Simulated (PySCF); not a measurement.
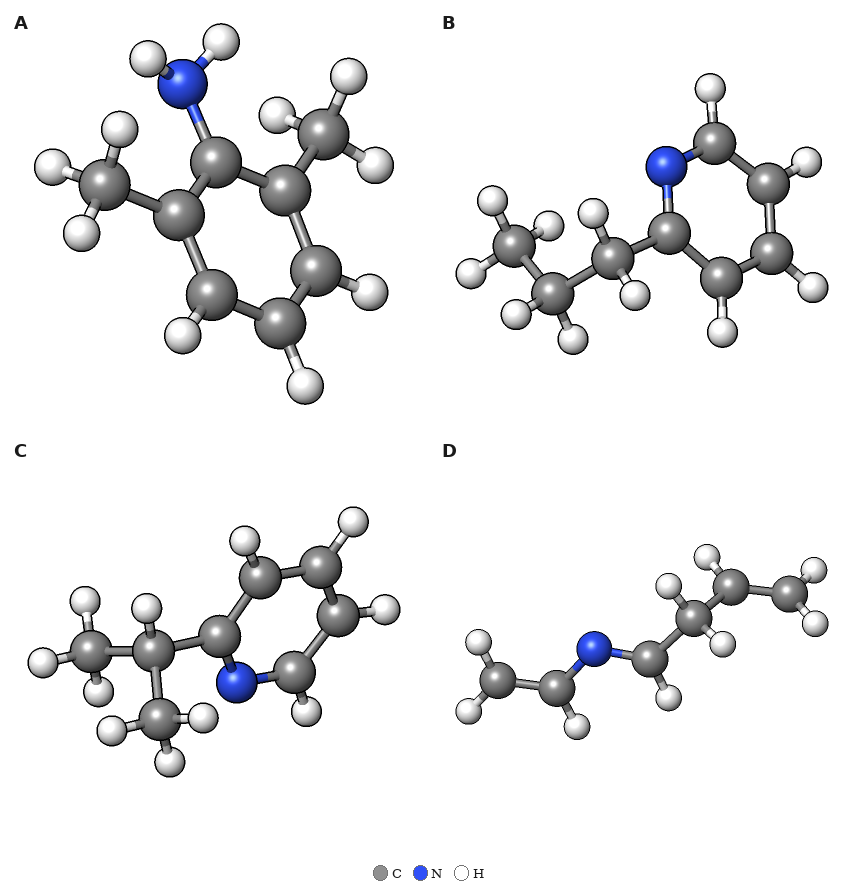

Source: calculation with PySCF.

```xyz
20
charge 0, multiplicity 1
C    -2.2815    1.0938    0.0397
C    -2.0265   -0.2828   -0.5527
C    -0.9849   -1.1084    0.2113
C     0.3798   -0.4785    0.2166
C     1.2586   -0.6528   -0.8622
C     2.4968   -0.0211   -0.8386
C     2.8249    0.7687    0.2611
C     1.8867    0.8822    1.2851
N     0.7005    0.2805    1.2686
H    -1.3686    1.7080    0.0467
H    -2.6257    1.0195    1.0832
H    -3.0496    1.6355   -0.5330
H    -2.9687   -0.8560   -0.5793
H    -1.7038   -0.1829   -1.6043
H    -1.3024   -1.2274    1.2586
H    -0.9224   -2.1133   -0.2365
H     0.9674   -1.2829   -1.7062
H     3.1996   -0.1458   -1.6665
H     3.7857    1.2833    0.3280
H     2.1081    1.4932    2.1684
```

> Which panel shows the molecule in this file?

B. The file holds C8H11N, `CCCc1ccccn1`.

Run times: 4 timed runs behind this (inputs of 16 to 20 atoms) took 42 s to 8.2 min of wall time each, on one thread (processor not recorded).
